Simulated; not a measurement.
**La on Ir(111): change of the work function**

How does one ordered layer of La (hcp site) change the work function of Ir(111), and what dipole does each adsorbate carry?

Main program and level: unnamed code; plane-wave DFT, PBE, built-in PAW, in the first sound run; inputs show where later runs differ.

**1. The structure**

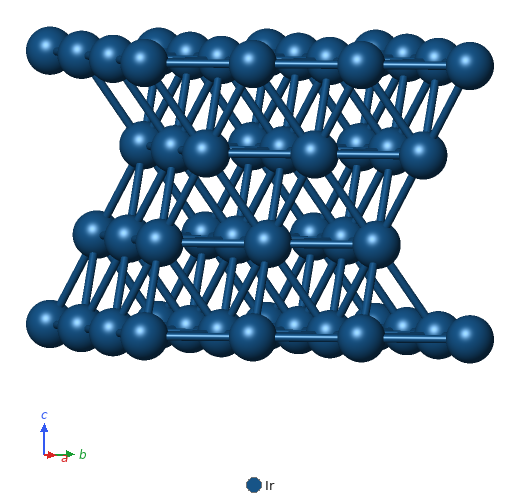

The starting structure, seen from the side, with the c axis up (iridium blue). 3×3×1 cells are drawn. Some periodic images of atoms are drawn too.

The cell holds 4 atoms: 4 Ir. Cell: a = 2.715 Å, b = 2.715 Å, c = 24.651 Å, α = 90.0°, β = 90.0°, γ = 60.0°. Vacuum lies along c.

**2. The clean slab**

The bare slab comes first, as the zero from which every change is counted. The two lowest layers are held at bulk places and the upper ones relax. The dipole correction removes the false field that a one-sided slab makes across the periodic vacuum, so each face gets a flat vacuum level of its own.

input.yaml reads:

```yaml
crystal:
  lattice:
    - [2.7152900398, 0.0, 0.0]
    - [1.3576450199, 2.3515101531, 0.0]
    - [0.0, 0.0, 24.6510751011]
  atoms:
    - { symbol: Ir, position: [0.0, 0.0, 0.3650956383] }
    - { symbol: Ir, position: [0.3333333333, 0.3333333333, 0.4550318794] }
    - { symbol: Ir, position: [0.6666666667, 0.6666666667, 0.5449681206] }
    - { symbol: Ir, position: [0.0, 0.0, 0.6349043617] }
kpoints:
  mp_grid: { grid: [13, 13, 1] }
hamiltonian:
  xc: pbe
scf:
  occupations: { method: fermi_dirac, width: 0.1 }
  convergence: { dr2_threshold: 1.0e-08 }
efield:
  axis: 3
  dipole_correction: true
  ramp_position: 0.97
  ramp_width: 0.06
relax:
  f_tol: 0.02
  max_steps: 60
  constraints: [{ sites: [0, 1] }]
output:
  write_potential: true
  write_density: true
  volumetric_format: npy
```

Command:

```
dft run input.yaml --threads 4 --pin off --max-ram 6144MiB --backend cpu --events-out ev --progress --plain --runs-dir out
```

Numbers of over 12 decimals in the logs are rounded to 6 here.

The program printed:

```text
Engine: dft, aarch64-unknown-linux-gnu
Pseudopotentials: kind: paw
Pseudopotential: Ir, paw, valence charge 17, recommended cutoff 420 eV (normal), Ir.paw
Functional definition: PBE
  parameter kappa = 0.804
  parameter beta = 0.066725
  exchange = pbe_x(kappa = kappa, mu = beta*pi^2/3)
  correlation = pbe_c(beta = beta)
Crystal: 4 atoms, lattice volume = 157.398 Å³
Basis set: ecut = 420 eV, 3101 PW (Γ), exchange–correlation on 40×40×360 points (8 copies of the dense FFT grid, shifted against one another)
Bands: 41, of which v1, the nominal top of the filled ones, is band 34 counted from 1 (33 counted from 0)
Symmetry: 6 space group operations
k-points: 21 of 169 (time reversal used)
Non-local potential: Ir, projectors of the file, l = 0: 3, l = 1: 2, l = 2: 2, l = 3: 1
PAW form: soft (Blöchl's): semilocal exchange-correlation on the pseudo side does not see the compensation charge
PAW one-centre angular grid: Ir, 590 points (default); XC on 64 Gauss nodes
Initial density: superposition of atomic densities (neutral atoms: chi_scale 0, normalization atom), corrected by the library's trained network
Initial wavefunctions: pseudopotential atomic-orbital guess
Functional: x = pbe(κ = 0.804, μ = 0.219515), c = pbe(β = 0.066725)
SCF iter   1: F=—  HF=-47739.526594 eV  |F-HF|=—  |Δ(HF+E_count)|=         —  Δρ=7.51e-3  dr2=5.66e-1  ethr=1.77e-3  p=0.000 e·Å  D=9.34e-15 V/Å  ΔV_dip=-0.00 eV  dr2_dipole=1.02e-7  V_vac-E_F(+/−)=5.19/5.19 eV  ⟨swp⟩=7.9  Hψ=3938  notcnv=0  defer=2
efield: sawtooth ramp at fractional position 0.9700 (set: `efield.ramp_position`, or a place that a band, a saddle search or an elastic batch's reference lends), width 0.0600; the density the first Hamiltonian is built on has a dipole p = 0.000 e·Å; the dipole correction subtracts the counter field D = 9.34e-15 V/Å, which shifts the + side's vacuum level by -0.00 eV against the − side's; the planar-averaged density in the ramp window peaks in size at 1.1e-5 e/Å³
preconditioner: auto → LDOS  [metal: Δε(μ)=0.042 eV  Ē_g=6.292 eV  σ=0.100 eV  W_gap=0.10  n_scr=18 (ndim 8)  ℏωp=17.8 eV  f_vac=0.579  D(μ)=4.60/eV (n_scr^D=18)  β→1.0]
SCF iter   2: F=—  HF=-47739.515330 eV  |F-HF|=—  |Δ(HF+E_count)|=   1.13e-2  Δρ=2.57e-3  dr2=8.39e-3  ethr=8.32e-4  p=0.000 e·Å  D=1.37e-5 V/Å  ΔV_dip=-0.00 eV  dr2_dipole=2.17e-7  V_vac-E_F(+/−)=5.44/5.44 eV  ⟨swp⟩=1.9  Hψ=1062  notcnv=0  defer=4
SCF iter   3: F=—  HF=-47739.513469 eV  |F-HF|=—  |Δ(HF+E_count)|=   1.86e-3  Δρ=1.49e-3  dr2=3.43e-3  ethr=1.23e-5  p=-0.000 e·Å  D=-2.64e-6 V/Å  ΔV_dip=0.00 eV  dr2_dipole=3.95e-10  V_vac-E_F(+/−)=5.51/5.51 eV  ⟨swp⟩=3.8  Hψ=2039  notcnv=0  defer=4
SCF iter   4: F=—  HF=-47739.512661 eV  |F-HF|=—  |Δ(HF+E_count)|=   8.09e-4  Δρ=1.25e-4  dr2=7.23e-5  ethr=5.04e-6  p=-0.000 e·Å  D=-1.70e-6 V/Å  ΔV_dip=0.00 eV  dr2_dipole=9.32e-13  V_vac-E_F(+/−)=5.49/5.49 eV  ⟨swp⟩=2.0  Hψ=1251  notcnv=0  defer=4
SCF iter   5: F=—  HF=-47739.512659 eV  |F-HF|=—  |Δ(HF+E_count)|=   1.91e-6  Δρ=4.33e-5  dr2=6.25e-6  ethr=1.06e-7  p=-0.000 e·Å  D=-1.13e-6 V/Å  ΔV_dip=0.00 eV  dr2_dipole=2.50e-11  V_vac-E_F(+/−)=5.50/5.50 eV  ⟨swp⟩=3.1  Hψ=1767  notcnv=0  defer=4
SCF iter   6: F=—  HF=-47739.512651 eV  |F-HF|=—  |Δ(HF+E_count)|=   7.26e-6  Δρ=1.71e-5  dr2=6.68e-7  ethr=9.19e-9  p=-0.000 e·Å  D=-6.14e-7 V/Å  ΔV_dip=0.00 eV  dr2_dipole=4.66e-11  V_vac-E_F(+/−)=5.50/5.50 eV  ⟨swp⟩=2.1  Hψ=1308  notcnv=0  defer=4
SCF iter   7: F=—  HF=-47739.512652 eV  |F-HF|=—  |Δ(HF+E_count)|=   4.05e-7  Δρ=8.11e-6  dr2=3.52e-7  ethr=9.82e-10  p=-0.000 e·Å  D=-3.27e-7 V/Å  ΔV_dip=0.00 eV  dr2_dipole=6.72e-12  V_vac-E_F(+/−)=5.50/5.50 eV  ⟨swp⟩=3.2  Hψ=1801  notcnv=0  defer=4
SCF iter   8: F=—  HF=-47739.512652 eV  |F-HF|=—  |Δ(HF+E_count)|=   4.54e-8  Δρ=2.37e-6  dr2=1.88e-8  ethr=5.18e-10  p=-0.000 e·Å  D=-1.41e-7 V/Å  ΔV_dip=0.00 eV  dr2_dipole=1.79e-14  V_vac-E_F(+/−)=5.50/5.50 eV  ⟨swp⟩=2.0  Hψ=1234  notcnv=0  defer=4
SCF iter   9: F=-47739.512652 eV  HF=-47739.512652 eV  |F-HF|=6.55e-9  |Δ(HF+E_count)|=   5.40e-8  Δρ=4.55e-7  dr2=3.64e-10  ethr=1.47e-11  p=-0.000 e·Å  D=-2.45e-8 V/Å  ΔV_dip=0.00 eV  dr2_dipole=2.73e-13  V_vac-E_F(+/−)=5.50/5.50 eV  ⟨swp⟩=11.1  Hψ=6494  notcnv=0
SCF 1 converged in 9 iterations: F = -47739.512652 eV  dr2 = 3.64e-10
  greatest PAW one-centre occupation: 1.000 electrons in one spin orbital (limit 2), on the Ir atom at site 2 (counted from 0), in its partial waves of l = 0
relax step   1: F+E_penalty+E_count = -47739.51265183 eV  Δ(F+E_penalty+E_count) = +0.000e0 eV  max|allowed force component| = 1.219e-1 eV/Å  Δτ_max = 0.0000 Å  (9 SCF iters, accepted)
Initial density: handed on by an earlier stage of this run
Initial wavefunctions: those handed on with the density
iter 1 solved again at ethr=1.31e-4 eV; its pass at ethr=3.10e-3 eV (dr2=8.94e-2 eV) is discarded
SCF iter   1: F=—  HF=-47739.513436 eV  |F-HF|=—  |Δ(HF+E_count)|=         —  Δρ=2.33e-3  dr2=8.23e-2  ethr=1.31e-4  p=-0.000 e·Å  D=-2.89e-7 V/Å  ΔV_dip=0.00 eV  dr2_dipole=3.34e-2  V_vac-E_F(+/−)=5.49/5.49 eV  ⟨swp⟩=1.8  Hψ=2480  notcnv=0  defer=4
efield: sawtooth ramp at fractional position 0.9700 (set: `efield.ramp_position`, or a place that a band, a saddle search or an elastic batch's reference lends), width 0.0600; the density the first Hamiltonian is built on has a dipole p = -0.000 e·Å; the dipole correction subtracts the counter field D = -2.89e-7 V/Å, which shifts the + side's vacuum level by +0.00 eV against the − side's; the planar-averaged density in the ramp window peaks in size at 2.7e-6 e/Å³
preconditioner: auto → LDOS  [metal: Δε(μ)=0.064 eV  Ē_g=6.335 eV  σ=0.100 eV  W_gap=0.16  n_scr=18 (ndim 8)  ℏωp=17.8 eV  f_vac=0.582  D(μ)=4.81/eV (n_scr^D=18)  β→1.0]
SCF iter   2: F=—  HF=-47739.512639 eV  |F-HF|=—  |Δ(HF+E_count)|=   7.97e-4  Δρ=8.56e-4  dr2=2.51e-3  ethr=1.21e-4  p=0.001 e·Å  D=1.72e-3 V/Å  ΔV_dip=-0.04 eV  dr2_dipole=1.53e-4  V_vac-E_F(+/−)=5.46/5.51 eV  ⟨swp⟩=1.9  Hψ=1012  notcnv=0  defer=4
SCF iter   3: F=—  HF=-47739.511945 eV  |F-HF|=—  |Δ(HF+E_count)|=   6.95e-4  Δρ=4.97e-4  dr2=1.69e-3  ethr=3.69e-6  p=0.000 e·Å  D=4.83e-4 V/Å  ΔV_dip=-0.01 eV  dr2_dipole=1.76e-5  V_vac-E_F(+/−)=5.49/5.50 eV  ⟨swp⟩=3.1  Hψ=1898  notcnv=0  defer=4
SCF iter   4: F=—  HF=-47739.511630 eV  |F-HF|=—  |Δ(HF+E_count)|=   3.15e-4  Δρ=7.92e-5  dr2=3.46e-5  ethr=2.49e-6  p=0.001 e·Å  D=8.30e-4 V/Å  ΔV_dip=-0.02 eV  dr2_dipole=6.04e-7  V_vac-E_F(+/−)=5.48/5.50 eV  ⟨swp⟩=2.0  Hψ=1244  notcnv=0  defer=4
SCF iter   5: F=—  HF=-47739.511639 eV  |F-HF|=—  |Δ(HF+E_count)|=   8.76e-6  Δρ=4.03e-5  dr2=6.57e-6  ethr=5.09e-8  p=0.001 e·Å  D=7.62e-4 V/Å  ΔV_dip=-0.02 eV  dr2_dipole=1.27e-7  V_vac-E_F(+/−)=5.48/5.50 eV  ⟨swp⟩=2.8  Hψ=1551  notcnv=0  defer=4
SCF iter   6: F=—  HF=-47739.511629 eV  |F-HF|=—  |Δ(HF+E_count)|=   9.75e-6  Δρ=1.01e-5  dr2=3.28e-7  ethr=9.66e-9  p=0.001 e·Å  D=7.06e-4 V/Å  ΔV_dip=-0.02 eV  dr2_dipole=9.96e-9  V_vac-E_F(+/−)=5.49/5.50 eV  ⟨swp⟩=2.1  Hψ=1286  notcnv=0  defer=4
SCF iter   7: F=—  HF=-47739.511629 eV  |F-HF|=—  |Δ(HF+E_count)|=   2.33e-7  Δρ=3.75e-6  dr2=2.57e-8  ethr=4.82e-10  p=0.001 e·Å  D=6.88e-4 V/Å  ΔV_dip=-0.02 eV  dr2_dipole=4.16e-11  V_vac-E_F(+/−)=5.49/5.50 eV  ⟨swp⟩=2.9  Hψ=1545  notcnv=0  defer=4
SCF iter   8: F=-47739.511629 eV  HF=-47739.511629 eV  |F-HF|=2.99e-9  |Δ(HF+E_count)|=   8.24e-8  Δρ=9.48e-7  dr2=5.56e-9  ethr=1.47e-11  p=0.001 e·Å  D=6.76e-4 V/Å  ΔV_dip=-0.02 eV  dr2_dipole=4.24e-10  V_vac-E_F(+/−)=5.49/5.50 eV  ⟨swp⟩=10.9  Hψ=6517  notcnv=0
SCF 2 converged in 8 iterations: F = -47739.511629 eV  dr2 = 5.56e-9
relax step   2: F+E_penalty+E_count = -47739.51162922 eV  Δ(F+E_penalty+E_count) = +1.023e-3 eV  max|allowed force component| = 1.867e-1 eV/Å  Δτ_max = 0.0364 Å  (8 SCF iters, rejected (line search))
SCF iter   1: F=—  HF=-47739.514139 eV  |F-HF|=—  |Δ(HF+E_count)|=         —  Δρ=1.44e-3  dr2=3.02e-2  ethr=4.57e-4  p=0.001 e·Å  D=6.76e-4 V/Å  ΔV_dip=-0.02 eV  dr2_dipole=1.21e-2  V_vac-E_F(+/−)=5.49/5.51 eV  ⟨swp⟩=2.8  Hψ=1456  notcnv=0  defer=4
efield: sawtooth ramp at fractional position 0.9700 (set: `efield.ramp_position`, or a place that a band, a saddle search or an elastic batch's reference lends), width 0.0600; the density the first Hamiltonian is built on has a dipole p = 0.001 e·Å; the dipole correction subtracts the counter field D = 6.76e-4 V/Å, which shifts the + side's vacuum level by -0.02 eV against the − side's; the planar-averaged density in the ramp window peaks in size at 2.3e-6 e/Å³
preconditioner: auto → LDOS  [metal: Δε(μ)=0.061 eV  Ē_g=6.309 eV  σ=0.100 eV  W_gap=0.15  n_scr=18 (ndim 8)  ℏωp=17.8 eV  f_vac=0.581  D(μ)=4.80/eV (n_scr^D=18)  β→1.0]
SCF iter   2: F=—  HF=-47739.513781 eV  |F-HF|=—  |Δ(HF+E_count)|=   3.57e-4  Δρ=5.16e-4  dr2=8.42e-4  ethr=4.44e-5  p=-0.000 e·Å  D=-1.42e-4 V/Å  ΔV_dip=0.00 eV  dr2_dipole=2.34e-5  V_vac-E_F(+/−)=5.50/5.50 eV  ⟨swp⟩=2.0  Hψ=1161  notcnv=0  defer=4
SCF iter   3: F=—  HF=-47739.513551 eV  |F-HF|=—  |Δ(HF+E_count)|=   2.30e-4  Δρ=3.27e-4  dr2=7.04e-4  ethr=1.24e-6  p=0.000 e·Å  D=4.46e-4 V/Å  ΔV_dip=-0.01 eV  dr2_dipole=7.86e-6  V_vac-E_F(+/−)=5.49/5.50 eV  ⟨swp⟩=3.0  Hψ=1916  notcnv=0  defer=4
SCF iter   4: F=—  HF=-47739.513421 eV  |F-HF|=—  |Δ(HF+E_count)|=   1.30e-4  Δρ=4.96e-5  dr2=1.22e-5  ethr=1.04e-6  p=0.000 e·Å  D=2.20e-4 V/Å  ΔV_dip=-0.01 eV  dr2_dipole=2.20e-8  V_vac-E_F(+/−)=5.50/5.50 eV  ⟨swp⟩=2.0  Hψ=1261  notcnv=0  defer=4
SCF iter   5: F=—  HF=-47739.513421 eV  |F-HF|=—  |Δ(HF+E_count)|=   6.11e-7  Δρ=2.38e-5  dr2=2.44e-6  ethr=1.80e-8  p=0.000 e·Å  D=2.48e-4 V/Å  ΔV_dip=-0.01 eV  dr2_dipole=4.51e-8  V_vac-E_F(+/−)=5.50/5.50 eV  ⟨swp⟩=3.0  Hψ=1606  notcnv=0  defer=4
SCF iter   6: F=—  HF=-47739.513410 eV  |F-HF|=—  |Δ(HF+E_count)|=   1.11e-5  Δρ=6.15e-6  dr2=1.66e-7  ethr=3.59e-9  p=0.000 e·Å  D=2.70e-4 V/Å  ΔV_dip=-0.01 eV  dr2_dipole=8.50e-14  V_vac-E_F(+/−)=5.50/5.50 eV  ⟨swp⟩=2.0  Hψ=1241  notcnv=0  defer=4
SCF iter   7: F=-47739.513410 eV  HF=-47739.513410 eV  |F-HF|=3.41e-8  |Δ(HF+E_count)|=   1.09e-7  Δρ=2.28e-6  dr2=8.05e-9  ethr=1.47e-11  p=0.000 e·Å  D=2.76e-4 V/Å  ΔV_dip=-0.01 eV  dr2_dipole=8.06e-12  V_vac-E_F(+/−)=5.50/5.50 eV  ⟨swp⟩=9.7  Hψ=7469  notcnv=0
SCF 3 converged in 7 iterations: F = -47739.513410 eV  dr2 = 8.05e-9
relax step   3: F+E_penalty+E_count = -47739.51341019 eV  Δ(F+E_penalty+E_count) = -7.584e-4 eV  max|allowed force component| = 2.246e-3 eV/Å  Δτ_max = 0.0142 Å  (7 SCF iters, accepted)
NSCF: frozen V_eff on 21 k-points
the band table was solved once a step of the walk had ended and its energy, with any forces and stress, was formed, with the checks that follow a solve (4174 applications of the Hamiltonian). They found nothing against the state; the energy, forces and stress were not computed again (output.eigenvalues in the input reference)
WARN: The input density's exchange-correlation potential varies sharply where the density is thin. Do not read a vacuum level from v_tot or v_xc, or from such a field of the output density. On a cell that repeats whose density bears no net charge and no dipole along the vacuum's axis use v_es (v_loc + v_h of the components); under efield.dipole_correction with no amplitude use v_es + v_field, which holds any external [...]
SCF converged after 7 iterations
Free energy (F): -47739.513410 eV
Harris-Foulkes:  -47739.513410 eV  (|F-HF|=3.41e-8)
Internal energy: -47739.356652 eV  (E = F + TS)
E sigma→0 (E₀):  -47739.435031 eV
Entropy (-TS):   -0.156758 eV (-39.190 meV/atom)
Fermi energy:    5.732425 eV
Dipole field:    D = 0.000272 V/Å  (p = 0.000237 e·Å, saw-weighted, corrected)
Work function:   Φ+ = 5.4952 eV   Φ− = 5.5019 eV
Levels:          The Fermi level and band energies are counted from a zero that moves with the ramp; work functions are not
--- Per-component energies (eV) ---
  E_band       = -1671.883521
  E_kinetic    = 2486.273299
  E_local      = -117396.037324  (includes V_loc(G=0)·N_el)
  E_nonlocal   = 291.673153
  E_hartree    = 57534.790927
  E_xc         = -1068.594073
  E_vxc        = -1195.853089  (∫ρ·V_xc dr)
  E_paw        = -36893.580824  (= ΣΔE_a)
  E_vpaw       = -927.511904  (= ΣTr[D̂ρ^β])
  E_aug_tail   = 0.000219  (compensation charges beyond the density's cutoff)
  E_efield     = 0.000000  (sawtooth field / dipole correction)
  E_vefield    = 0.000077  (∫n·V_field dr)
  E_ewald      = 47306.117972
  E_smearing   = -0.156758  (= −TS)
  E_closure    = 0.000000  (closes the sum)
  Σ components = -47739.513410   (vs F -47739.513410, Δ=0.00e0)
--- Forces (eV/Å), atoms counted from 1 ---
  atom   1  Ir     0.00000000    -0.00000000     0.11581472
  atom   2  Ir     0.00000000    -0.00000000    -0.11803095
  atom   3  Ir    -0.00000000     0.00000000    -0.00003545
  atom   4  Ir     0.00000000     0.00000000     0.00224612
  max |Σ_I F_I| component: 5.56e-6 eV/Å
--- Band table (eV; the first three rows and the last of 21) ---
  k-point 0: bands = [... 30 lower, 2.8529, 4.5433, 4.5433, 4.9120, 4.9120, 5.0242, 5.8655, 5.8655, ... 3 higher]
  k-point 1: bands = [... 30 lower, 3.0271, 4.3391, 4.3957, 4.4611, 4.9328, 4.9567, 5.2780, 5.8642, ... 3 higher]
  k-point 2: bands = [... 30 lower, 3.5191, 3.7535, 3.9292, 4.2812, 4.4987, 4.9713, 5.7164, 5.8571, ... 3 higher]
  k-point 20: bands = [... 30 lower, 4.4282, 4.4427, 5.4788, 6.0284, 6.1730, 6.4038, 10.6295, 11.7489, ... 3 higher]
--- Relaxed structure (3 steps of the walk, 2 accepted, 0 SCFs on fresh bases) ---
  F+E_penalty+E_count = -47739.51341019 eV   max|allowed force component| = 2.246e-3 eV/Å
  atoms:
    - { symbol: Ir, position: [0.0, 0.0, 0.365096] }
    - { symbol: Ir, position: [0.333333, 0.333333, 0.4550318794] }
    - { symbol: Ir, position: [0.666667, 0.666667, 0.544868] }
    - { symbol: Ir, position: [-6.7270873544554495e-19, 0, 0.634326] }
```

Wall time 8.4 s (4 threads of Arm Neoverse V2, shared host); peak memory 0.47 GiB.

The steps of the relaxation:

```tsv
step	energy less that of the first step (eV)	largest force component (eV/Å)
1	0.0000	0.1219
2	0.0010	0.1867
3	-0.0008	0.0022
```

Relaxation step 2 was tried and not accepted.

Forces are held to the 6 operations that the run works with; a distortion that breaks them can't arise in this run.

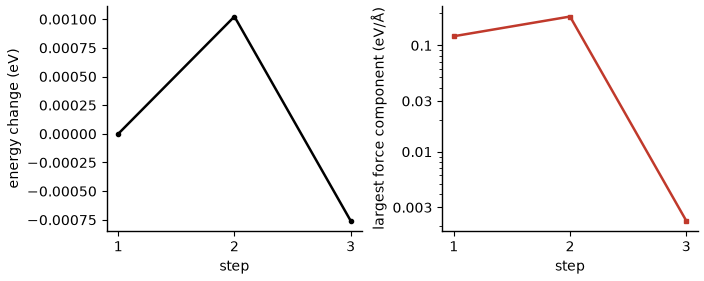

Energy and largest force along the relaxation.

The atoms that moved most (Å):

```tsv
atom	dx	dy	dz	length
Ir4	0.000	0.000	-0.014	0.014
```

This step gave:

```
energy at zero smearing   : -47739.4350 eV
work function, upper face : 5.495 eV
dipole along the normal   : 2.37e-4 e·Å
```

Running mean over 2.217 Å of the planar mean; the ramp of the sawtooth is left out. Electron's electrostatic potential energy less the Fermi level against z:

```tsv
z (Å)	electron's electrostatic potential energy less the Fermi level (eV)
4	5.50
5	5.50
6	5.43
7	4.28
8	-5.47
9	-12.7
10	-13.3
11	-13.5
12	-13.6
13	-13.6
14	-13.6
15	-13.3
16	-11.7
17	-0.758
18	5.05
19	5.47
20	5.49
21	5.50
```

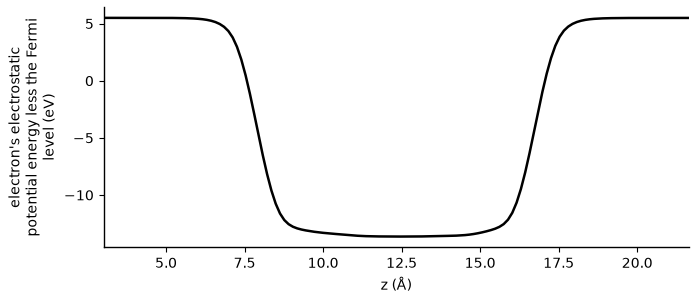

Electron's electrostatic potential energy less the Fermi level, plotted against z.

The relaxation took 3 steps and lowered the energy by 7.6e-4 eV; the largest force on the free atoms ends at 0.0022 eV/Å.

The work function of the upper face is 5.50 eV.

(Part 1 of 4 ends here.)

[Logs are printed without paths, hosts, clocks, repeated set-up lines and the standing remarks that a program may print on its own settings, such as how far it seeks lower states.]

[Hosts, paths, dates, database ids (printed as entryN), source tags and the programs' standing remarks are cut or masked in the printed files.]

[Maps of the electrostatic potential energy from the program leave out the sawtooth potential of an applied field or a dipole correction, so their vacuum need not be flat; planar profiles and work functions include it.]
